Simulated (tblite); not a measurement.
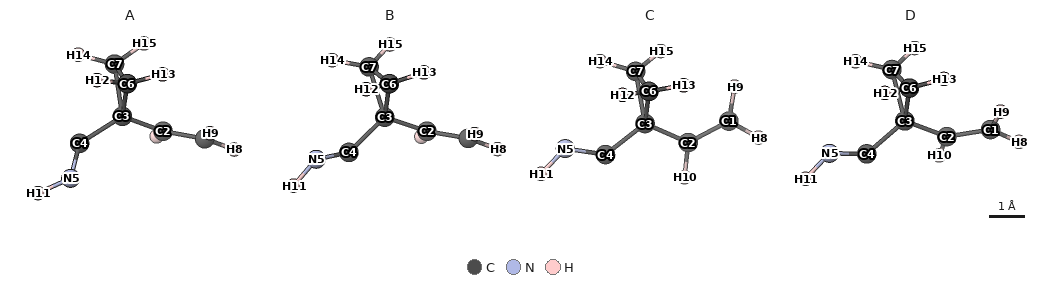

4 geometries from one relaxation of C$_{6}$H$_{8}$N (multiplicity 2), in shuffled order. The picture is a ball-and-stick view, seen from a free direction.

Level of theory: GFN2-xTB geometry optimisation, gas phase (tblite 0.8.0). 

Put them in the order of the run, from the start to the converged end.

Answer. A, B, D, C. They are steps 0, 63, 117, 165, at +0.545 eV, +0.063 eV, +0.048 eV relative to the last. The largest move after the best rigid fit is that of H9, 1.65 Å. By element the largest moves are H 1.65 Å, N 1.18 Å, C 0.59 Å. Near-neighbour distances that change, for instance: C6–C7 1.531 → 1.480 Å, C7–H15 1.118 → 1.080 Å, C6–H12 1.110 → 1.079 Å, N5–H11 1.036 → 1.013 Å. Among the angles between lasting bonds that change: C2–C3–C7 109.0° → 118.9°, C7–C6–H12 109.1° → 118.2°, C6–C7–H15 110.7° → 119.4°. Groups turn about C3–C4 by about 105°, C2–C3 by about 65°. Over 165 geometry steps the energy falls by 0.545 eV.

Cost: the GFN2-xTB geometry optimisation behind this (15 atoms in its input) needed 0.92 s (wall time) on one thread of Intel Xeon at 2.6 GHz, with a peak memory of 0.18 GiB. The host was shared with other jobs.
